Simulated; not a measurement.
A series of calculations on CH6Si and related structures

### Relaxation

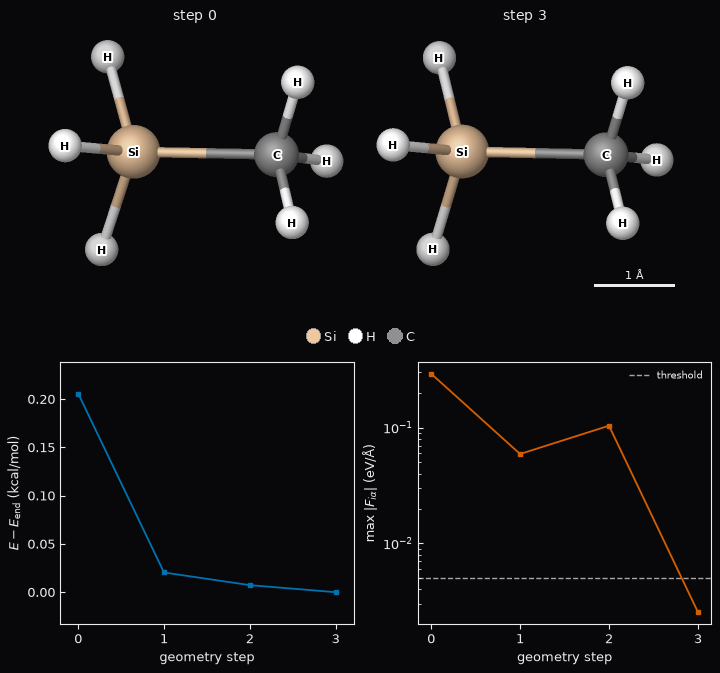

First and last geometry of a relaxation of CH₆Si, with the history of the run. The picture is a ball-and-stick view, seen at a tilt.

It is one of the separated products of a reaction.

Theory: RKS PBE0-D4/def2-TZVP. (force threshold 0.005 eV/Å; at most 200 steps)

> Read the history and describe the run.

It converged. After 3 geometry steps the energy has fallen by 0.21 kcal/mol. The largest force component goes from 0.29 to 0.0026 eV/Å. The largest move after the best rigid fit is that of an H atom, 0.029 Å. Largest moves by element: H 0.029 Å, Si 0.028 Å, C 0.008 Å.

```tsv
step	E − E(0), kcal/mol	largest force component, eV/Å
0	0.00	0.2926
1	-0.19	0.0592
2	-0.20	0.1039
3	-0.21	0.0026
```

### Relaxation

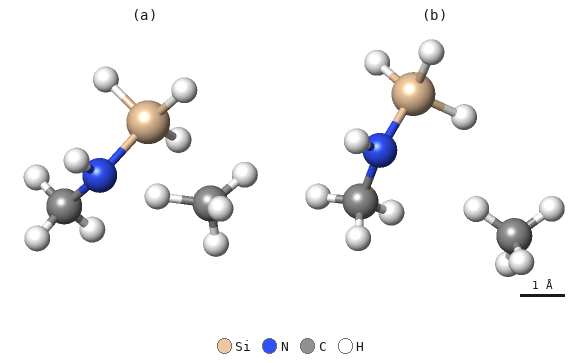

The structure of C2H11NSi (started from a transition state, displaced along its imaginary mode) before (left) and after (right) a relaxation, at one scale.

A ball-and-stick model, seen at a tilt.

The calculation used an electronic-structure code, RKS PBE0-D4/def2-TZVP. (force threshold 0.005 eV/Å; at most 200 steps)

### Describe what moved and what it gained.

Over 29 accepted moves (30 points after the start) the energy falls by 175.9 kJ/mol. The largest force component goes from 1.8 to 0.0034 eV/Å. The line search rejected the trial step at point 6 of the run, counted from 0. The atom that moves furthest after the best rigid fit is an H atom (1.35 Å). Largest moves by element: H 1.35 Å, Si 0.91 Å, C 0.84 Å, N 0.64 Å. Near-neighbour distances that change, for instance: C–Si 2.536 → 4.250 Å, H–Si 1.972 → 3.369 Å, H–N 1.448 → 2.701 Å, C–H 1.242 → 1.090 Å. Among the angles between lasting bonds that change: H–C–H 130.2° → 109.5°, N–Si–H 99.3° → 115.2°, H–C–H 100.9° → 109.9°. Cost: 38 s on 8 threads of Arm Neoverse V2, with other jobs on the host.

### Reaction

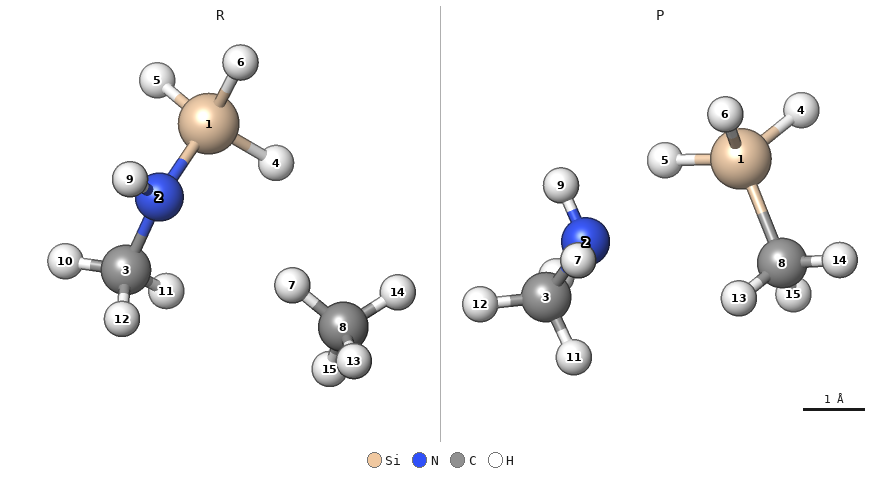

Reactant (R) and product (P) of one elementary step of C$_{2}$H$_{11}$NSi. A ball-and-stick model, seen at a tilt.

Stationary points at PBE0-D4/def2-TZVP, single-point energies with CCSD(T)/CBS, wB97M-V, PBE0-D4, PBE-D4, B3LYP-D4, PBE-QIDH (def2-TZVPP where no basis is named). The energies are electronic, without zero-point or thermal terms, and both ends are the relaxed geometries reached downhill from the saddle, with any fragments still in contact. CCSD(T)/CBS stands for a frozen-core estimate: MP2 correlation extrapolated from def2-TZVPP and def2-QZVPP, CCSD(T) minus MP2 from the smaller set.

R:
```xyz
15

Si   -1.8951   -0.3980    0.5634
N    -0.7046   -0.9498   -0.5445
C    -0.2904   -0.1803   -1.6985
H    -1.4820    0.9383    1.0702
H    -3.2689   -0.2370   -0.0056
H    -1.9658   -1.3881    1.6691
H     1.4371    0.0579    0.7565
C     2.1423    0.8033    1.1243
H    -0.6077   -1.9450   -0.6674
H    -0.9535   -0.2926   -2.5663
H    -0.2668    0.8814   -1.4386
H     0.7223   -0.4548   -2.0068
H     3.1435    0.3747    1.1705
H     1.8417    1.1276    2.1205
H     2.1482    1.6623    0.4531
```

P:
```xyz
15

Si   -0.9117    0.3648    1.6139
N     0.1729   -1.2790   -0.9661
C     0.1525   -0.4075   -2.1286
H    -1.6546    1.0527    2.7118
H    -1.7346    0.5196    0.3835
H    -0.8374   -1.0754    1.9754
H     0.9097   -1.9683   -1.0434
C     0.7792    1.1388    1.4331
H    -0.6980   -1.7875   -0.8830
H    -0.6350    0.3392   -2.0038
H     1.0997    0.1329   -2.1941
H    -0.0119   -0.9148   -3.0893
H     1.3342    0.6235    0.6485
H     1.3388    1.0639    2.3684
H     0.6963    2.1968    1.1738
```

Question: What is the transition state like, and how high is the barrier?

Answer: Counted by bonded pieces, R holds CH₄ + CH₇NSi and P holds CH₅N + CH₆Si. From R over the saddle to P, bonds form: Si1–C8 (4.25 → 2.38 → 1.87 Å), N2–H7 (2.70 → 1.17 → 1.01 Å). Bonds break: Si1–N2 (1.72 → 1.87 → 3.25 Å), H7–C8 (1.09 → 1.57 → 3.98 Å). The saddle has one imaginary mode, 1123i cm⁻¹. The end R keeps a soft imaginary mode of 21i cm⁻¹, so it isn't quite a minimum. With CCSD(T)/CBS the barrier is 61.3 kcal/mol from R and 50.7 kcal/mol from P, and P lies 10.6 kcal/mol above R.

```tsv
level	barrier from R (kcal/mol)	barrier from P (kcal/mol)	P less R (kcal/mol)
CCSD(T)/CBS	61.3	50.7	10.6
wB97M-V	60.0	50.1	9.9
PBE0-D4	56.5	47.2	9.4
PBE-D4	52.5	43.6	9.0
B3LYP-D4	61.1	50.2	10.9
PBE-QIDH	59.8	49.5	10.2
```

Against CCSD(T)/CBS, B3LYP-D4 comes closest on the barrier from R (−0.1 kcal/mol) and PBE-D4 misses most (−8.8 kcal/mol).

Saddle geometry:

```xyz
15

Si   -0.9850   -0.0508    0.8383
N    -0.0513   -0.7544   -0.6169
C    -0.2847   -0.1142   -1.9095
H    -1.1984    1.4163    0.8241
H    -2.3387   -0.5393    0.3466
H    -0.8629   -0.7897    2.1179
H     0.8033   -0.3030    0.0412
C     1.2834    0.5440    1.2673
H    -0.0986   -1.7673   -0.6734
H    -1.3314   -0.1993   -2.2107
H    -0.0345    0.9451   -1.8199
H     0.3487   -0.5545   -2.6808
H     2.0363   -0.1846    1.5976
H     0.9106    1.0233    2.1767
H     1.8034    1.3284    0.7015
```

The saddle point in the same view, with dashed sticks for the bonds that form or break:

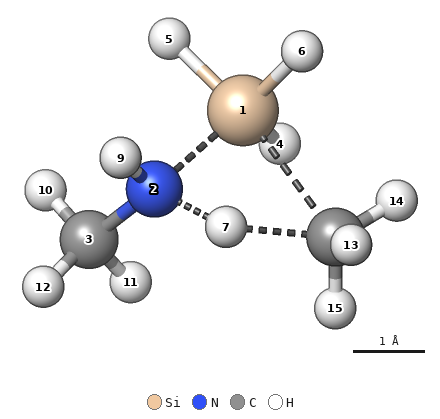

Limits of the set-up: the start holds two separate molecules, 2.7 Å apart at their closest, whose relative position is a soft coordinate.
